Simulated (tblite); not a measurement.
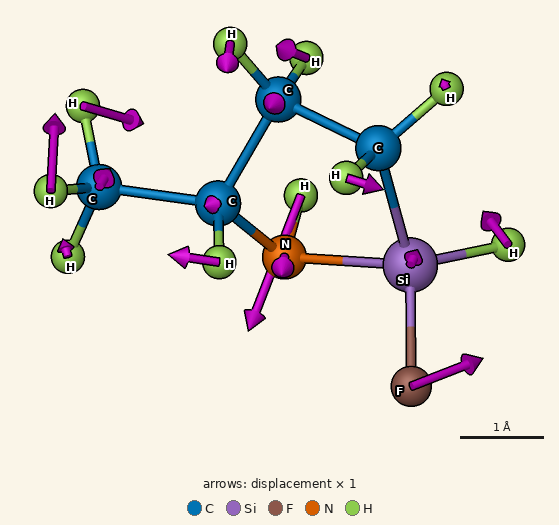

A relaxation of C4H10FNSi. The starting structure is drawn; purple arrows show the displacements, at their true length. The two geometries are superimposed by the best rigid fit.

Style: ball-and-stick. Shown at a tilt.

These are results of tblite, GFN2-xTB geometry optimisation, gas phase, not measurements. 

What did the optimiser do to the structure, and how much energy did it gain?

An H atom moves most after the best rigid fit: 1.88 Å. By element the largest moves are H 1.88 Å, F 1.07 Å, N 0.57 Å, C 0.43 Å, Si 0.30 Å. Near-neighbour distances that change, for instance: N–Si 1.816 → 1.700 Å, F–Si 1.665 → 1.619 Å, H–N 1.048 → 1.005 Å, C–H 1.125 → 1.092 Å. Bond angles that change, for instance: Si–N–H 104.2° → 128.1°, C–N–Si 96.1° → 116.7°, F–Si–H 113.9° → 103.3°. Among other motions, torsion angles change about C–C by about 40°, C–C by about 30°. Over 103 geometry steps the energy falls by 101.7 kJ/mol.

Run time: the GFN2-xTB geometry optimisation behind this (17 atoms in its input) took 2.1 s on one thread of Intel Xeon at 2.5 GHz, with a peak memory of 0.18 GiB. The host was shared, so the time is rough.
